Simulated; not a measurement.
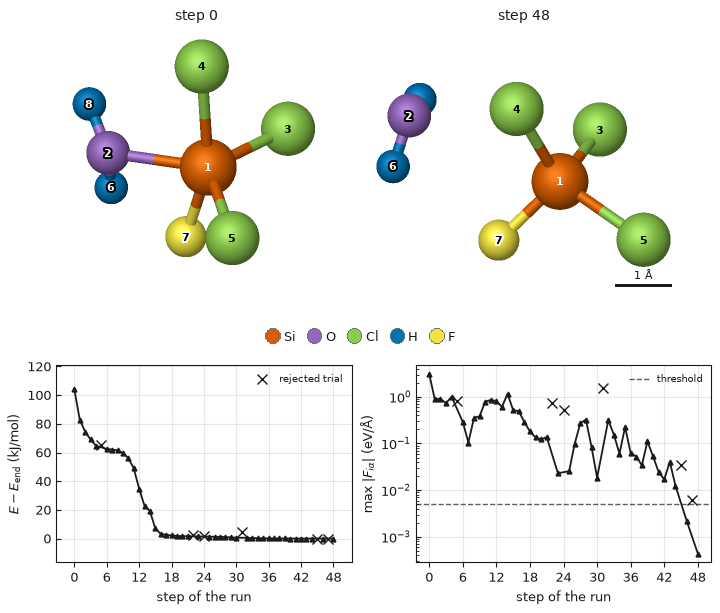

First and last geometry of a relaxation of SiH₂OCl₃F (started from a transition state, displaced along its imaginary mode), with the history of the run. A ball-and-stick model, seen at a tilt.

Method: RKS PBE0-D4/def2-TZVP. Set-up: force threshold 0.005 eV/Å; at most 200 steps.

**Read the history and describe the run.**

It converged. The energy falls by 104.2 kJ/mol in 42 accepted moves (48 points after the start). The largest force component goes from 3.1 to 0.00044 eV/Å. The line search rejected the trial steps at points 5, 22, 24, 31, 45, 47 of the run, counted from 0. The atom that moves furthest after the best rigid fit is Cl5 (1.52 Å). By element the largest moves are Cl 1.52 Å, H 1.30 Å, F 1.10 Å, O 1.04 Å, Si 0.68 Å. Among the contacts that change: Si1–O2 1.846 → 3.291 Å, Si1–H6 2.050 → 3.377 Å, Si1–Cl4 2.151 → 2.007 Å, Si1–F7 1.676 → 1.579 Å. Bonds break, among them: Si1–O2 (1.85 → 3.29 Å). Bond angles that change, for instance: Cl4–Si1–F7 161.6° → 110.1°, Cl3–Si1–F7 91.2° → 109.2°, Cl3–Si1–Cl4 95.5° → 112.0°.

| step | E − E(0), kJ/mol | largest force component, eV/Å | note |
| --- | --- | --- | --- |
| 0 | 0.00 | 3.0634 |  |
| 1 | -21.27 | 0.8770 |  |
| 2 | -29.72 | 0.9154 |  |
| 3 | -35.14 | 0.7244 |  |
| 4 | -39.46 | 1.0087 |  |
| 5 | -39.08 | 0.8103 | rejected |
| 6 | -41.70 | 0.2883 |  |
| 7 | -42.15 | 0.1050 |  |
| 8 | -42.71 | 0.3555 |  |
| 9 | -44.48 | 0.3852 |  |
| 10 | -48.13 | 0.7825 |  |
| 12 | -69.39 | 0.8122 |  |
| 14 | -85.08 | 1.1570 |  |
| 16 | -100.98 | 0.4951 |  |
| 18 | -102.07 | 0.1810 |  |
| 20 | -102.54 | 0.1226 |  |
| 22 | -102.01 | 0.7420 | rejected |
| 24 | -102.52 | 0.5173 | rejected |
| 26 | -102.98 | 0.0989 |  |
| 28 | -103.20 | 0.3247 |  |
| 30 | -103.65 | 0.0186 |  |
| 32 | -103.68 | 0.3160 |  |
| 34 | -103.98 | 0.0606 |  |
| 36 | -104.13 | 0.0627 |  |
| 38 | -104.18 | 0.0340 |  |
| 40 | -104.21 | 0.0529 |  |
| 42 | -104.22 | 0.0170 |  |
| 44 | -104.23 | 0.0125 |  |
| 46 | -104.23 | 0.0022 |  |
| 48 | -104.23 | 0.0004 |  |

Timing: the PBE0-D4/def2-TZVP run behind this (8 atoms in its input) needed 3.9 min of wall time on 8 threads of Intel Xeon at 2.5 GHz. The command was `dft run in.yaml --threads 8 --pin off --events-out ev --progress --plain --max-ram 19148MiB`. The host was shared, and the program was a development build.
